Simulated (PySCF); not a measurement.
**C$_{2}$H$_{6}$NSi$_{2}$ (SMILES N#C[SiH2][CH][SiH3]) (doublet): density, localisation and related maps**

| atom | x (Å) | y (Å) | z (Å) |
| --- | --- | --- | --- |
| N | 2.9114 | 1.0846 | -0.1696 |
| C | 2.1797 | 0.2063 | -0.1015 |
| Si | 0.9576 | -1.2097 | 0.0199 |
| C | -0.6413 | -0.4457 | 0.5662 |
| Si | -1.5132 | 1.0071 | -0.2177 |
| H | 0.9023 | -1.7795 | -1.3315 |
| H | 1.5146 | -2.1556 | 0.9905 |
| H | -1.0888 | -0.8515 | 1.4642 |
| H | -0.9655 | 2.2574 | 0.3207 |
| H | -2.9421 | 0.9256 | 0.0996 |
| H | -1.3092 | 0.9637 | -1.6669 |

Geometry: GFN2-xTB.

Method: UKS B3LYP, pcH-1 on C H N Si, non-relativistic, mean-field spin-orbit, GIAO in PySCF 2.14.0, density-fitted response routines.

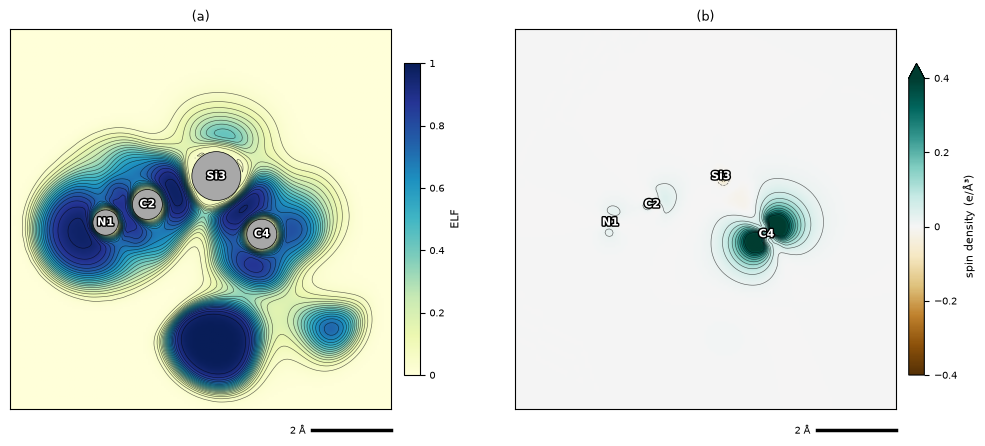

Figure 1. (a) electron localisation function; (b) spin density (α minus β) on the plane of atoms C2, Si3 and C4. Grey discs cover the atomic cores in the ELF map.

Question: Describe what can be read from this map.

Answer: The plane passes through N, C and Si nuclei.
C–N (1.15 Å): the ELF peaks at about 0.85 between the atoms: a short, multiple covalent bond.
C–Si (1.85 Å): the ELF peaks at about 0.95 between the atoms (localised, covalent bonding).
The ELF also peaks beside N1, away from the bonds: non-bonding electrons, paired or unpaired.
The unpaired spin (1 electron) lies mostly on C4 (about 0.7), in electrons by Hirshfeld's partition.

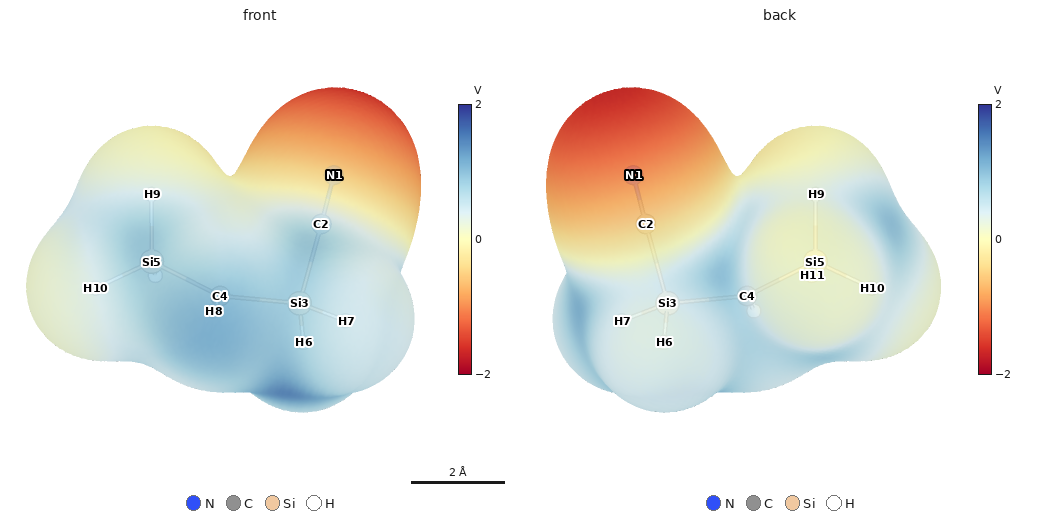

Figure 2. The molecular electrostatic potential painted on the density surface at 0.001 e/bohr³, seen from the front and from behind; the colour scale runs from red (negative) to blue (positive).

Question: Describe the electrostatic potential map.

Answer: The most negative region (about −1.6 V) lies over N1, the most positive (about +1.4 V) over Si3. N1 is a likely acceptor of a hydrogen bond.

The PySCF run behind this (11 atoms in its input) took 35 s of wall time on one thread of Arm Neoverse V1, with a peak memory of 0.67 GiB. The host was shared with other jobs.
